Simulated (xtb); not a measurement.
Polarizability calculation of C$_{4}$H$_{12}$O$_{3}$SSi

- system: C$_{4}$H$_{12}$O$_{3}$SSi
- method: PTB (xtb 6.7.1 later snapshot)

The geometry comes from this level: PBE0-D4/def2-TZVP.

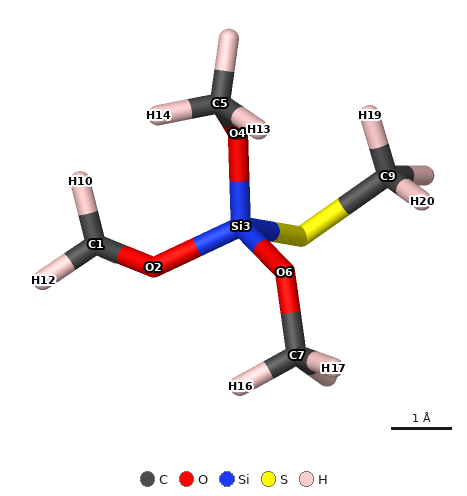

**Figure 1.** The structure (stick view, seen on its broad side; atoms are numbered from 1 in the order of the input).

**The input (start.xyz)**
```
21

C     -1.09660    -1.39640    -2.24220
O     -0.22950    -0.40690    -1.73190
Si    -0.08130    -0.01030    -0.15910
O      0.41020    -1.23380     0.79240
C      1.73930    -1.70710     0.86800
O      1.06440     1.14150    -0.06260
C      1.02820     2.35120    -0.78800
S     -1.98190     0.61240     0.52060
C     -1.62780     0.75790     2.29770
H     -0.90120    -2.37100    -1.78370
H     -2.14490    -1.13450    -2.06920
H     -0.92640    -1.47320    -3.31720
H      2.43540    -0.89520     1.09480
H      2.04440    -2.17880    -0.07150
H      1.78740    -2.45160     1.66410
H      1.14400     2.16830    -1.86010
H      1.85260     2.97790    -0.44410
H      0.08600     2.88400    -0.62160
H     -1.31350    -0.20250     2.70160
H     -0.85960     1.50810     2.48060
H     -2.55380     1.07080     2.77850
```

**File xcontrol**
```
$chrg 0
$spin 0
$end
```

Run on 1 thread of Arm Neoverse V2, 24 GiB of memory available, shared host.

Launched with:
```bash
xtb start.xyz --alpha --ptb -I xcontrol | tee xtb.out
```

**The program's output**
```
* xtb version 6.7.1
   ID    Z sym.   atoms
    1    6 C      1, 5, 7, 9
    2    8 O      2, 4, 6
    3   14 Si     3
    4   16 S      8
    5    1 H      10-21

           -------------------------------------------------
          |                Calculation Setup                |
           -------------------------------------------------

          program call               : xtb start.xyz --alpha --ptb -I xcontrol
          coordinate file            : start.xyz
          omp threads                :                     1

           -------------------------------------------------
          |                      P T B                      |
           -------------------------------------------------

                              @@@ @

          ...................................................
          :                      SETUP                      :
          :.................................................:
          :  # atomic orbitals                 177          :
          :  # shells                           81          :
          :  # electrons                        56          :
          :  # open shells                       0          :
          :  max. iterations                     2          :
          :  Hamiltonian                       PTB          :
          :  PC potential                    false          :
          :  electronic temp.          300.0000000     K    :
          :  -> integral cutoff          0.2500000E+02      :
          :  verbosity level                     2          :
          ...................................................

          --- Calculation progress: ---
              1st iteration...
              2nd iteration...
          --- Two-step SCF done. ---

           -------------------------------------------------
          |                Property Printout                |
           -------------------------------------------------

    * Orbital Energies and Occupations

         #    Occupation            Energy/Eh            Energy/eV
      -------------------------------------------------------------
         1        2.0000           -1.2803376             -34.8398
       ...           ...                  ...                  ...
        16        2.0000           -0.5455106             -14.8441
        17        2.0000           -0.5405663             -14.7096
        18        2.0000           -0.5312019             -14.4547
        19        2.0000           -0.5266341             -14.3304
        20        2.0000           -0.4912102             -13.3665
        21        2.0000           -0.4737001             -12.8900
        22        2.0000           -0.4492535             -12.2248
        23        2.0000           -0.4368752             -11.8880
        24        2.0000           -0.4280793             -11.6486
        25        2.0000           -0.4144758             -11.2785
        26        2.0000           -0.4113018             -11.1921
        27        2.0000           -0.3927875             -10.6883
        28        2.0000           -0.3589858              -9.7685 (HOMO)
        29                          0.0737808               2.0077 (LUMO)
        30                          0.1491179               4.0577
        31                          0.1583614               4.3092
        32                          0.1887515               5.1362
        33                          0.2122191               5.7748
        34                          0.2134561               5.8084
        35                          0.2263966               6.1606
        36                          0.2497089               6.7949
        37                          0.2535698               6.9000
        38                          0.2543885               6.9223
        39                          0.2772281               7.5438
       ...                                ...                  ...
       177                        185.2639611            5041.2890
      -------------------------------------------------------------
                  HL-Gap            0.4327666 Eh           11.7762 eV
             Fermi-level            0.0000000 Eh            0.0000 eV

    * Atomic partial charges (q)     Shell populations (p)
    ------------------------------------------------------------------------------------
      #  sym   q                     1          2          3          4          5
    ------------------------------------------------------------------------------------
      1  C    -0.10251               0.54029    0.26614    2.14461    0.79301    0.35847
      2  O    -0.28335               1.11271    0.37607    3.48755    1.25033    0.05669
      3  Si    0.71254               0.50053    0.11015    1.33883    0.37076    0.96719
      4  O    -0.28101               1.11394    0.37621    3.48508    1.24798    0.05781
      5  C    -0.09055               0.53983    0.26639    2.14238    0.78844    0.35351
      6  O    -0.27093               1.11333    0.37503    3.48053    1.24530    0.05673
      7  C    -0.09955               0.54000    0.26616    2.14531    0.79108    0.35700
      8  S     0.11767               1.12433    0.40245    3.33734    0.89608    0.12212
      9  C    -0.27082               0.56785    0.28792    2.19948    0.95824    0.25733
     10  H     0.04872               0.68241    0.13699    0.13188
     11  H     0.04000               0.68567    0.14057    0.13376
     12  H     0.05749               0.68020    0.13134    0.13096
     13  H     0.05054               0.68245    0.13514    0.13186
     14  H     0.05020               0.68220    0.13566    0.13195
     15  H     0.05510               0.68115    0.13214    0.13161
     16  H     0.05141               0.68235    0.13478    0.13146
     17  H     0.05667               0.68033    0.13195    0.13106
     18  H     0.04046               0.68462    0.14106    0.13386
     19  H     0.03968               0.67651    0.13540    0.14841
     20  H     0.03928               0.67646    0.13610    0.14815
     21  H     0.03896               0.67677    0.13446    0.14980
    ------------------------------------------------------------------------------------
      total:   0.00000

Wiberg/Mayer (AO) data.
largest (>0.10) Wiberg bond orders for each atom

 ---------------------------------------------------------------------------
     #   Z sym  total        # sym  WBO       # sym  WBO       # sym  WBO
 ---------------------------------------------------------------------------
     1   6      3.999 --    11      1.000    10      0.994    12      0.991
                             2      0.979
     2   8      2.060 --     3      0.997     1      0.979
     3  14      3.844 --     4      1.025     6      1.010     2      0.997
                             8      0.955
     4   8      2.065 --     3      1.025     5      0.959
     5   6      3.972 --    13      0.995    14      0.995    15      0.994
                             4      0.959
     6   8      2.072 --     3      1.010     7      0.975
     7   6      3.992 --    18      1.000    16      0.993    17      0.991
                             6      0.975
     8  16      2.112 --     9      1.042     3      0.955
     9   6      4.066 --     8      1.042    21      1.001    20      0.997
                            19      0.995
    10   1      1.012 --     1      0.994
    11   1      1.025 --     1      1.000
    12   1      1.007 --     1      0.991
    13   1      1.008 --     5      0.995
    14   1      1.013 --     5      0.995
    15   1      1.010 --     5      0.994
    16   1      1.009 --     7      0.993
    17   1      1.008 --     7      0.991
    18   1      1.026 --     7      1.000
    19   1      1.019 --     9      0.995
    20   1      1.025 --     9      0.997
    21   1      1.028 --     9      1.001
 ---------------------------------------------------------------------------

Topologies differ in total number of bonds
Writing topology from bond orders to xtbtopo.mol

 --------------------------------------
    Molecular dipole moment (a.u.)
    X        Y        Z
 --------------------------------------
    0.2820  -0.0499   0.1443
 --------------------------------------
    Total dipole moment (a.u. / Debye):
    0.3206   0.8150

 --------------------------------------
    Molecular quadrupole tensor: (a.u.)
         X         Y         Z
    X   -3.1935
    Y   -1.3115    2.2191
    Z   -1.8448    4.8921    0.9743

 --------------------------------------
    Numerical polarizability tensor: (a.u.)
         X         Y         Z
    X   90.6273   -2.5143   -1.3109
    Y   -2.5143   87.2725    2.6623
    Z   -1.3109    2.6623   94.6959
 --------------------------------------
    Total isotropic dipole polarizability (a.u. / Å³):
   90.8652  13.4648

------------------------------------------------------------------------
------------------------------------------------------------------------
 total:
 *  cpu-time:     0 d,  0 h,  0 min,  0.151 sec
 * ratio c/w:     0.999 speedup
 SCF:
 *  cpu-time:     0 d,  0 h,  0 min,  0.149 sec
 * ratio c/w:     0.999 speedup
```

**Summary**

- outcome: converged
- electrons treated: 56
- HOMO: −9.77 eV
- LUMO: 2.01 eV
- dipole moment: 0.82 D
- peak memory: 0.073 GiB
